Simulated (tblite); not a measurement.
**Geometry relaxation, with input and output: CH$_{3}$FOSSi (part 1 of 2)**

System: CH$_{3}$FOSSi, SMILES FC1(S)O[SiH2]1.
Method: GFN1-xTB, R-SCC (tblite 0.8.0).

The geometry comes from this level: GFN2-xTB.

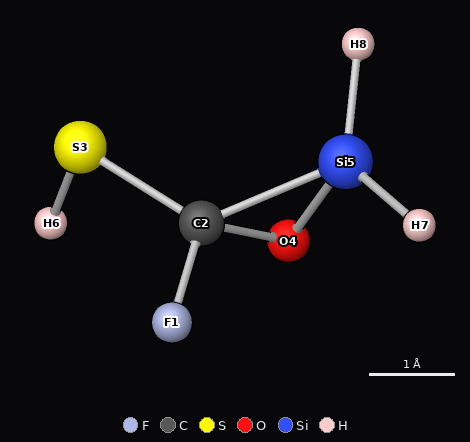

*The structure as given in the input (ball-and-stick view, seen at a tilt; atoms are numbered from 1 in the order of the input).*

Bond lengths as drawn: C–F 1.36 Å, C–O 1.43 Å, C–S 1.79 Å, C–Si 1.86 Å, H–S 1.33 Å, H–Si 1.44 Å and O–Si 1.66 Å.

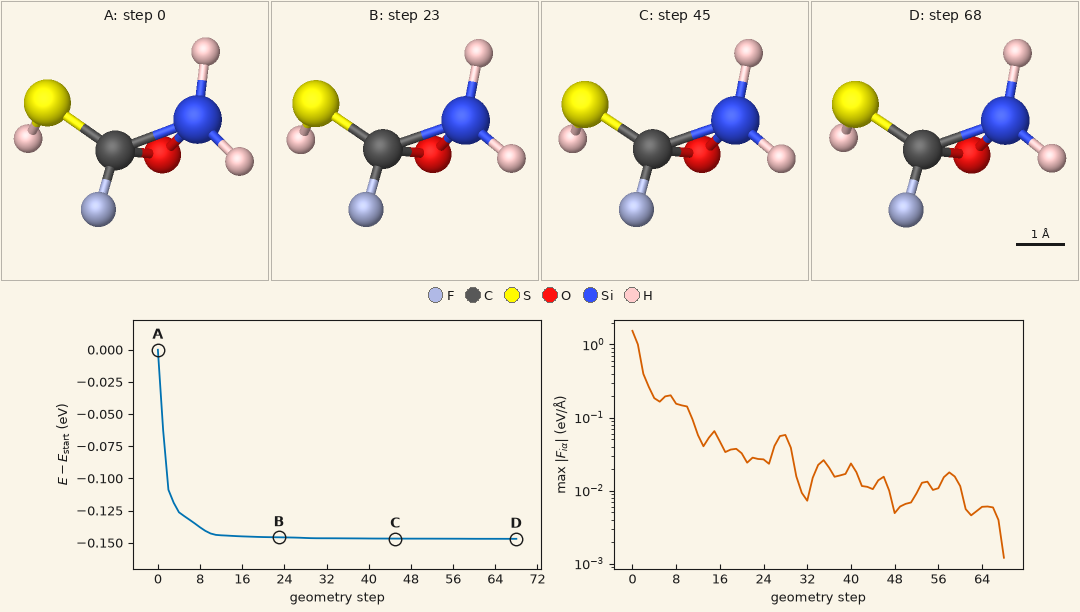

*Frames of the relaxation (ball-and-stick view, seen at a tilt) above the curves, on which the letters mark them (steps are counted from 0).*

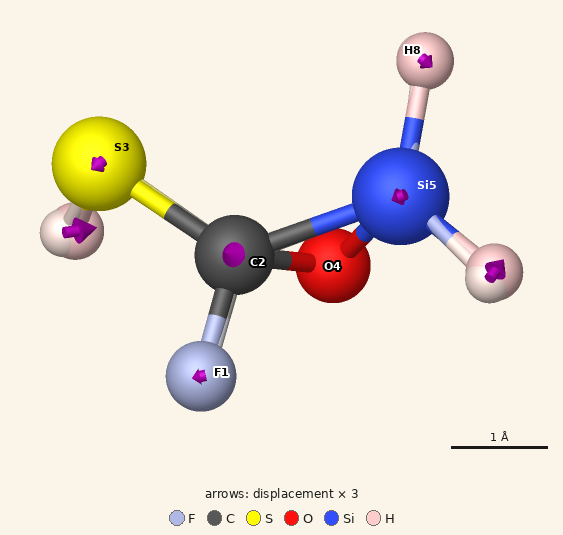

*Start (faint) and end (solid) with the displacements as pink arrows, magnified 3 times (ball-and-stick view, seen at a tilt). The two geometries are laid on each other by the best rigid fit.*

The energy falls by 0.147 eV in 68 geometry steps. Largest force component: 1.5 eV/Å at the start, 0.0012 eV/Å at the end. H6 moves most after the best rigid fit: 0.13 Å. By element the largest moves are H 0.13 Å, C 0.12 Å, S 0.06 Å, Si 0.06 Å, F 0.05 Å, O 0.02 Å. Among the contacts that change: C2–O4 1.427 → 1.541 Å, O4–Si5 1.659 → 1.629 Å, C2–Si5 1.861 → 1.838 Å, C2–S3 1.788 → 1.773 Å. Among the angles that change: H7–Si5–H8 126.3° → 117.6°, C2–Si5–O4 47.4° → 52.3°, C2–Si5–H7 115.1° → 119.5°. (Atoms are counted from 1 in the order of the input.)

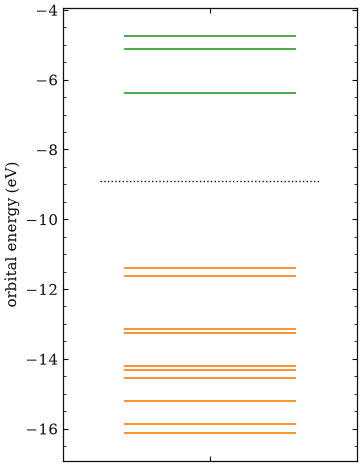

*Orbital energies near the frontier; the dotted line parts filled from empty levels, and levels within 0.02 eV of each other stand side by side.*

Highest filled −11.40 eV, lowest empty −6.39 eV, 5.01 eV apart.

The input and output of the run follow.

**Input file (run.py)**
```python
"""GFN1-xTB geometry optimisation"""
import json
import numpy as np
from tblite.interface import Calculator
from tblite.interface import symbols_to_numbers
from scipy.optimize import minimize

symbols = list(map(str, np.loadtxt("geom.xyz", skiprows=2, usecols=0, dtype=str, ndmin=1)))
numbers = np.array(symbols_to_numbers(symbols))
positions = np.loadtxt("geom.xyz", skiprows=2, usecols=(1, 2, 3), ndmin=2) / 0.52917721

xtb = Calculator("GFN1-xTB", numbers, positions, charge=0, uhf=0)
xtb.set("verbosity", 0)
xtb.set("accuracy", 0.01)
last, frames, energies, grads = [None], [], [], []

def fun(x):
    xtb.update(x.reshape(-1, 3))
    last[0] = xtb.singlepoint(last[0])
    return float(last[0].get('energy')), last[0].get('gradient').ravel()

def show(x):
    e, g = fun(x)
    frames.append(x.reshape(-1, 3).tolist())
    energies.append(e)
    grads.append(g.reshape(-1, 3).tolist())
    print(f"{len(energies) - 1:4d} {e:16.9f} {np.abs(g).max():12.3e} {np.linalg.norm(g):12.3e}")

print("step      energy/Eh       max grad     grad norm")
show(positions.ravel())
opt = minimize(fun, positions.ravel(), jac=True, method="BFGS", callback=show, options={"gtol": 3e-05, "maxiter": 500})
print("converged:", opt.success, "-", opt.message)
fun(opt.x)
res = last[0]
final = opt.x.reshape(-1, 3)
print("final geometry (angstrom)")
for s, p in zip(symbols, final * 0.529177210903):
    print(f"{s:<2} {p[0]:12.6f} {p[1]:12.6f} {p[2]:12.6f}")
print(f"total energy: {res.get('energy') * 27.211386:.8f} eV")
eps = np.atleast_2d(res.get("orbital-energies")) * 27.211386
occ = np.atleast_2d(res.get("orbital-occupations"))
filled = occ.sum(axis=0) if eps.shape[0] == 1 else occ[0]
homo = np.nonzero(filled > 0.5)[0].max()
print(f"HOMO {eps[0, homo]:.4f} eV")
if homo + 1 < eps.shape[1]:
    print(f"LUMO {eps[0, homo + 1]:.4f} eV, gap {eps[0, homo + 1] - eps[0, homo]:.4f} eV")
mu = res.get("dipole") * 2.541746
print(f"dipole: {np.linalg.norm(mu):.4f} D, components " + " ".join(f"{c:.4f}" for c in mu))
q = res.get("charges")
print("Charges:", " ".join(f"{s}{i + 1}={c:+.4f}" for i, (s, c) in enumerate(zip(symbols, q))))
out = {k: np.asarray(res.get(k)).tolist() for k in ("energy", "gradient", "charges", "dipole", "orbital-energies", "orbital-occupations")}
out.update(symbols=symbols, positions=(positions * 0.529177210903).tolist(), final=final.tolist(), frames=frames, step_energies=energies, grads=grads, success=bool(opt.success))
json.dump(out, open("results.json", "w"))
```

**File geom.xyz**
```
8
start geometry
F      0.910310    -0.961390     1.262330
C      0.285520    -0.042810     0.478800
S      0.198170     1.561440     1.263800
O     -0.965770    -0.543180     0.009990
Si    -0.003670    -0.369470    -1.330140
H     -0.606860     1.192030     2.261500
H      0.522900    -1.620620    -1.817300
H     -0.340600     0.783990    -2.128990
```

Launched with:
```bash
python run.py
```

**The program's output**
```
step      energy/Eh       max grad     grad norm
   0    -19.136070593    2.991e-02    5.400e-02
   1    -19.138368395    1.949e-02    3.263e-02
   2    -19.140067348    7.705e-03    1.524e-02
   3    -19.140437916    5.111e-03    1.203e-02
   4    -19.140711156    3.582e-03    8.358e-03
   5    -19.140819916    3.203e-03    7.285e-03
   6    -19.140923495    3.786e-03    7.033e-03
   7    -19.141029193    3.917e-03    7.310e-03
   8    -19.141140373    3.002e-03    7.618e-03
   9    -19.141240941    2.855e-03    7.024e-03
  10    -19.141316196    2.754e-03    5.142e-03
  11    -19.141355889    1.833e-03    2.970e-03
  12    -19.141368200    1.117e-03    2.166e-03
  13    -19.141375392    7.851e-04    1.989e-03
  14    -19.141384046    1.030e-03    1.977e-03
  15    -19.141392102    1.267e-03    1.902e-03
  16    -19.141398515    9.159e-04    1.733e-03
  17    -19.141403583    6.537e-04    1.641e-03
  18    -19.141408742    7.076e-04    1.636e-03
  19    -19.141414011    7.246e-04    1.559e-03
  20    -19.141418081    6.297e-04    1.313e-03
  21    -19.141420685    4.679e-04    1.107e-03
  22    -19.141422790    5.486e-04    1.065e-03
  23    -19.141425043    5.258e-04    1.120e-03
  24    -19.141427407    5.195e-04    1.169e-03
  25    -19.141429903    4.513e-04    1.234e-03
  26    -19.141433044    7.926e-04    1.428e-03
  27    -19.141437717    1.082e-03    1.755e-03
  28    -19.141443939    1.122e-03    1.904e-03
  29    -19.141449333    7.500e-04    1.443e-03
  30    -19.141451690    3.036e-04    6.954e-04
  31    -19.141452256    1.809e-04    4.100e-04
  32    -19.141452510    1.410e-04    4.083e-04
  33    -19.141452916    2.902e-04    5.077e-04
  34    -19.141453562    4.359e-04    6.493e-04
  35    -19.141454524    5.065e-04    7.474e-04
  36    -19.141455460    4.001e-04    6.982e-04
  37    -19.141456243    2.999e-04    6.258e-04
  38    -19.141457014    3.128e-04    6.775e-04
  39    -19.141458019    3.282e-04    8.098e-04
  40    -19.141459288    4.565e-04    8.388e-04
  41    -19.141460314    3.465e-04    6.149e-04
  42    -19.141460806    2.242e-04    3.911e-04
  43    -19.141461047    2.184e-04    3.747e-04
  44    -19.141461355    2.030e-04    4.587e-04
  45    -19.141461846    2.681e-04    5.597e-04
  46    -19.141462557    3.005e-04    5.680e-04
  47    -19.141463048    1.936e-04    3.867e-04
  48    -19.141463246    9.538e-05    2.302e-04
  49    -19.141463331    1.175e-04    2.106e-04
  50    -19.141463421    1.275e-04    2.446e-04
  51    -19.141463569    1.334e-04    3.031e-04
  52    -19.141463810    1.778e-04    3.672e-04
  53    -19.141464170    2.484e-04    4.163e-04
  54    -19.141464513    2.570e-04    4.077e-04
  55    -19.141464801    1.980e-04    3.819e-04
  56    -19.141465115    2.091e-04    4.095e-04
  57    -19.141465510    2.959e-04    4.906e-04
  58    -19.141466124    3.447e-04    5.817e-04
  59    -19.141466958    3.023e-04    5.904e-04
  60    -19.141467639    2.234e-04    4.344e-04
  61    -19.141467961    1.082e-04    2.317e-04
  62    -19.141468045    8.888e-05    1.800e-04
  63    -19.141468099    1.015e-04    1.869e-04
  64    -19.141468190    1.164e-04    2.112e-04
  65    -19.141468340    1.175e-04    2.389e-04
  66    -19.141468545    1.142e-04    2.308e-04
  67    -19.141468641    7.683e-05    1.418e-04
  68    -19.141468672    2.336e-05    4.098e-05
converged: True - Optimization terminated successfully.
final geometry (angstrom)
F      0.924622    -0.945161     1.307562
C      0.396450    -0.009313     0.484616
S      0.235239     1.553935     1.306479
O     -0.975407    -0.540740     0.027248
Si    -0.010666    -0.361832    -1.273207
H     -0.687285     1.152905     2.171799
H      0.450721    -1.583375    -1.875356
H     -0.333674     0.733572    -2.149150
total energy: -520.86589264 eV
HOMO -11.3975 eV
LUMO -6.3867 eV, gap 5.0107 eV
dipole: 2.6280 D, components 0.3165 0.7074 -2.5111
Charges: F1=-0.2696 C2=+0.3852 S3=-0.1816 O4=-0.4414 Si5=+0.4094 H6=+0.1590 H7=-0.0261 H8=-0.0348
```

**Trajectory as extended XYZ (Å, eV, eV/Å), 26 of the 69 frames kept, from step=0 to step=68**
```
8
Properties=species:S:1:pos:R:3:forces:R:3 step=0 energy=-520.71901
F     0.9103   -0.9614    1.2623   -0.1185  -0.1507   0.2746
C     0.2855   -0.0428    0.4788    1.5380   0.9302  -0.5978
S     0.1982    1.5614    1.2638   -0.0968  -0.2820   0.2078
O    -0.9658   -0.5432    0.0100   -1.4053  -0.6876  -0.4493
Si   -0.0037   -0.3695   -1.3301    0.2815   0.2407   0.9574
H    -0.6069    1.1920    2.2615    0.0317   0.0626  -0.1209
H     0.5229   -1.6206   -1.8173   -0.1833   0.1365  -0.1571
H    -0.3406    0.7840   -2.1290   -0.0472  -0.2497  -0.1147
8
Properties=species:S:1:pos:R:3:forces:R:3 step=3 energy=-520.83785
F     0.9011   -0.9602    1.2687   -0.1136   0.1217   0.0185
C     0.3416   -0.0157    0.4665    0.1813  -0.0245   0.2310
S     0.1978    1.5538    1.2703    0.0841   0.0825   0.0162
O    -1.0042   -0.5645   -0.0116    0.1429   0.0301  -0.1246
Si   -0.0014   -0.3637   -1.2944   -0.1987  -0.0747  -0.0433
H    -0.6081    1.1910    2.2578   -0.0634  -0.1191  -0.0101
H     0.5136   -1.6092   -1.8243   -0.1045   0.2468  -0.0736
H    -0.3404    0.7684   -2.1331    0.0718  -0.2628  -0.0140
8
Properties=species:S:1:pos:R:3:forces:R:3 step=5 energy=-520.84824
F     0.8941   -0.9552    1.2725    0.0094  -0.0160   0.1647
C     0.3634   -0.0094    0.4721   -0.0701   0.0008  -0.0542
S     0.2013    1.5558    1.2732    0.0235   0.0696   0.0624
O    -1.0080   -0.5683   -0.0215    0.0829   0.0800   0.1354
Si   -0.0094   -0.3654   -1.2874   -0.0580  -0.0264  -0.0771
H    -0.6111    1.1851    2.2561   -0.0093  -0.0954  -0.0504
H     0.5066   -1.5951   -1.8299   -0.0252   0.1002  -0.1055
H    -0.3370    0.7524   -2.1352    0.0467  -0.1129  -0.0753
8
Properties=species:S:1:pos:R:3:forces:R:3 step=8 energy=-520.85696
F     0.8892   -0.9503    1.2920   -0.0141   0.0913   0.0198
C     0.3700   -0.0067    0.4727   -0.0206  -0.0037   0.0158
S     0.2068    1.5632    1.2815    0.0068  -0.0894   0.0003
O    -1.0009   -0.5608   -0.0111   -0.0639   0.0466   0.1480
Si   -0.0204   -0.3692   -1.2887    0.0909   0.0433   0.1543
H    -0.6144    1.1696    2.2488    0.0036  -0.0497  -0.0515
H     0.4998   -1.5766   -1.8476    0.0339  -0.1287  -0.1325
H    -0.3301    0.7308   -2.1477   -0.0367   0.0903  -0.1542
8
Properties=species:S:1:pos:R:3:forces:R:3 step=11 energy=-520.86283
F     0.8859   -0.9402    1.3085    0.0273   0.0277  -0.0037
C     0.3702   -0.0056    0.4765    0.0188   0.0168   0.0942
S     0.2118    1.5627    1.2874    0.0189  -0.0097  -0.0074
O    -0.9986   -0.5502    0.0083   -0.0204   0.0115  -0.0671
Si   -0.0215   -0.3690   -1.2813    0.0411   0.0156   0.0033
H    -0.6168    1.1537    2.2393   -0.0196  -0.0273  -0.0140
H     0.4969   -1.5731   -1.8704   -0.0379  -0.0348  -0.0037
H    -0.3280    0.7217   -2.1681   -0.0282   0.0002  -0.0016
8
Properties=species:S:1:pos:R:3:forces:R:3 step=14 energy=-520.86360
F     0.8876   -0.9379    1.3104    0.0168  -0.0088   0.0258
C     0.3728   -0.0039    0.4809   -0.0130  -0.0112  -0.0529
S     0.2131    1.5622    1.2883   -0.0092   0.0181   0.0317
O    -1.0006   -0.5490    0.0044    0.0285   0.0198  -0.0038
Si   -0.0181   -0.3676   -1.2793    0.0307   0.0057  -0.0180
H    -0.6184    1.1506    2.2372   -0.0106  -0.0099  -0.0134
H     0.4933   -1.5749   -1.8723   -0.0350  -0.0033   0.0152
H    -0.3299    0.7205   -2.1697   -0.0083  -0.0105   0.0154
8
Properties=species:S:1:pos:R:3:forces:R:3 step=16 energy=-520.86399
F     0.8901   -0.9365    1.3138   -0.0241   0.0124  -0.0150
C     0.3724   -0.0038    0.4819    0.0199  -0.0033  -0.0471
S     0.2139    1.5633    1.2909   -0.0093  -0.0130   0.0124
O    -0.9990   -0.5458    0.0027    0.0368   0.0078   0.0327
Si   -0.0140   -0.3664   -1.2801    0.0181   0.0031  -0.0003
H    -0.6203    1.1470    2.2347   -0.0188  -0.0013  -0.0004
H     0.4886   -1.5765   -1.8734   -0.0217  -0.0105   0.0121
H    -0.3317    0.7188   -2.1704   -0.0009   0.0048   0.0056
```

The tblite run behind this (8 atoms in its input) needed 3 s of wall time on one thread of Intel Xeon at 2.5 GHz (Skylake/Cascade Lake). The host was shared with other jobs, which can slow a run.
